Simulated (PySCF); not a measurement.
**NMR shielding calculation, with input and output: C5H7F2N**

C5H7F2N, computed with GIAO PBE0/pcSseg-1 NMR shielding, non-relativistic, gas phase (PySCF 2.14.0).

The geometry comes from this level: GFN2-xTB. Figures and captions count atoms from 1; the log counts them from 0 in places.

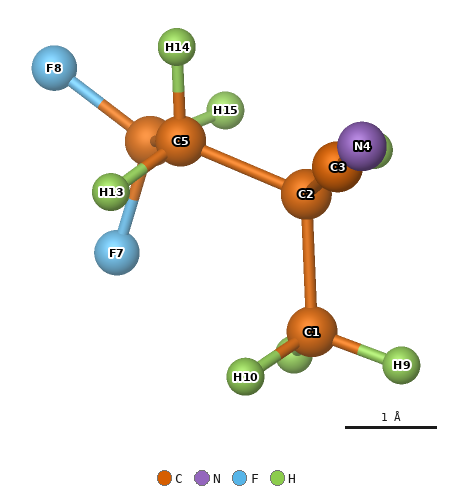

Fig. 1: The structure as given in the input (ball-and-stick view, seen at a tilt; atoms are numbered from 1 in the order of the input). Bond lengths as drawn: C–C 1.45 to 1.54 Å, C–F 1.35 to 1.36 Å, C–H 1.09 to 1.10 Å and C–N 1.14 Å.

Key numbers:

- outcome: converged
- total energy: −448.641014 hartree
- HOMO: −9.59 eV
- LUMO: 0.52 eV
- dipole moment: 2.73 D
- isotropic shielding, C: 60.5 to 166.6 ppm
- isotropic shielding, N: −30.9 ppm
- isotropic shielding, F: 294.7 to 300.8 ppm
- isotropic shielding, H: 25.7 to 30.5 ppm
- hardware: 1 CPU thread, shared host
- wall time: 20 s
- peak memory: 0.78 GiB

Input:
```
{"job": {"xc": "PBE0", "basis": "pcSseg-1", "kind": "nmr", "pop": false}, "charge": 0, "multiplicity": 1}
C     -1.257334     0.090847    -1.035058
C     -0.692978    -0.259152     0.345722
C     -1.587762     0.253665     1.362963
N     -2.299378     0.666299     2.155305
C      0.708442     0.323261     0.586791
C      1.784805    -0.368116    -0.237080
F      1.775486     0.044456    -1.527802
F      3.012141    -0.054126     0.243459
H     -2.264728    -0.306212    -1.139646
H     -1.298011     1.170113    -1.164748
H     -0.634538    -0.329585    -1.819582
H     -0.657142    -1.350431     0.462658
H      0.720093     1.389163     0.347379
H      0.985584     0.205103     1.637354
H      1.700906    -1.467295    -0.239627
```

The first line tells a small driver script what to run in PySCF; the rest is the geometry in Å.

Launched with:
```bash
OMP_NUM_THREADS=1 python <driver script> task.json out
```

What the program printed:
```
coarse grid: 13008 points
cycle   1  E = -448.4674116741  dE =  1.013e+00  |g| = 7.736e-01  |ddm| = 3.371e+00
cycle   2  E = -448.2715849020  dE =  1.958e-01  |g| = 1.295e+00  |ddm| = 1.446e+00
cycle   3  E = -448.5689247773  dE = -2.973e-01  |g| = 2.363e-01  |ddm| = 1.001e+00
cycle   4  E = -448.5798790970  dE = -1.095e-02  |g| = 7.189e-02  |ddm| = 1.860e-01
cycle   5  E = -448.5808519914  dE = -9.729e-04  |g| = 1.771e-02  |ddm| = 5.907e-02
cycle   6  E = -448.5809155143  dE = -6.352e-05  |g| = 3.231e-03  |ddm| = 1.483e-02
cycle   7  E = -448.5809177205  dE = -2.206e-06  |g| = 6.798e-04  |ddm| = 2.905e-03
final grid: 127848 points
cycle   8  E = -448.6409987540  dE = -4.858e-05  |g| = 8.086e-03  |ddm| = 2.917e-02
cycle   9  E = -448.6409921170  dE =  6.637e-06  |g| = 1.018e-02  |ddm| = 1.335e-02
cycle  10  E = -448.6410138670  dE = -2.175e-05  |g| = 1.365e-03  |ddm| = 7.327e-03
cycle  11  E = -448.6410141388  dE = -2.718e-07  |g| = 5.659e-04  |ddm| = 1.301e-03
cycle  12  E = -448.6410141970  dE = -5.814e-08  |g| = 2.114e-04  |ddm| = 4.613e-04
cycle  13  E = -448.6410142054  dE = -8.473e-09  |g| = 4.291e-05  |ddm| = 1.493e-04
cycle  14  E = -448.6410142058  dE = -3.863e-10  |g| = 7.525e-06  |ddm| = 3.987e-05
```

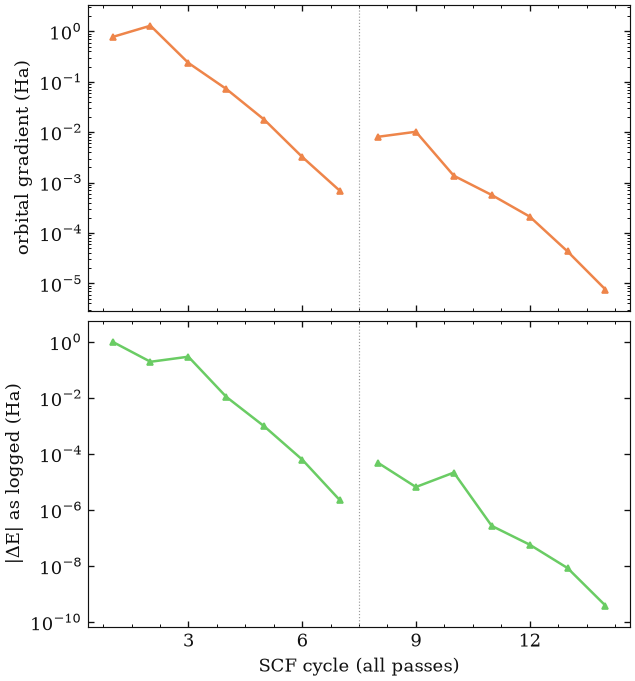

Fig. 2: Convergence of the self-consistent field: orbital gradient and size of the energy change against the SCF cycle. The dotted line marks the change from a coarse to the final integration grid. The first 7 cycles use a coarse grid, the final grid takes over at cycle 8, and the field converges after 14 cycles in all.

```
converged SCF energy = -448.6410142058

GIAO shielding tensors (ppm)
atom      isotropic    diamagn.    paramagn.     s11        s22        s33       span
  0 C      166.556     246.465     -79.908    154.705    160.465    184.499     29.794
  1 C      164.299     247.465     -83.166    156.837    164.166    171.894     15.057
  2 C       60.456     260.420    -199.964    -62.696    -52.439    296.505    359.201
  3 N      -30.931     340.203    -371.134   -198.884   -184.002    290.092    488.976
  4 C      143.405     250.212    -106.807    127.830    140.965    161.420     33.589
  5 C       62.739     239.699    -176.961     44.133     67.476     76.607     32.475
  6 F      300.841     473.605    -172.763    210.151    324.904    367.469    157.318
  7 F      294.656     468.912    -174.256    181.641    326.685    375.643    194.001
  8 H       30.212      28.591       1.621     25.746     27.790     37.099     11.353
  9 H       30.508      29.717       0.791     27.406     28.306     35.812      8.406
 10 H       30.125      29.897       0.228     24.708     29.879     35.788     11.080
 11 H       29.336      30.278      -0.941     26.022     27.704     34.284      8.262
 12 H       29.561      30.671      -1.110     26.725     29.413     32.545      5.821
 13 H       29.409      30.462      -1.053     24.341     29.918     33.966      9.625
 14 H       25.709      28.280      -2.571     23.465     25.323     28.338      4.873
```

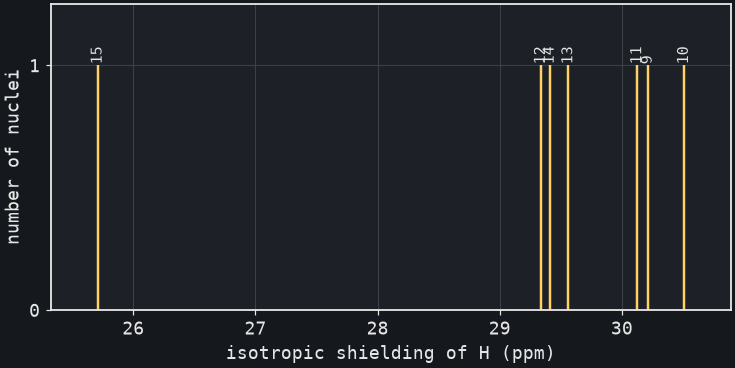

Fig. 3: Isotropic shieldings of the hydrogen nuclei in this fixed geometry, labelled by atom number; shielding grows to the right, so chemical shift grows to the left. The least shielded is H15 (25.7 ppm), the most shielded H10 (30.5 ppm).

Hardware: one thread of Arm Neoverse V1. The machine was shared with other jobs.
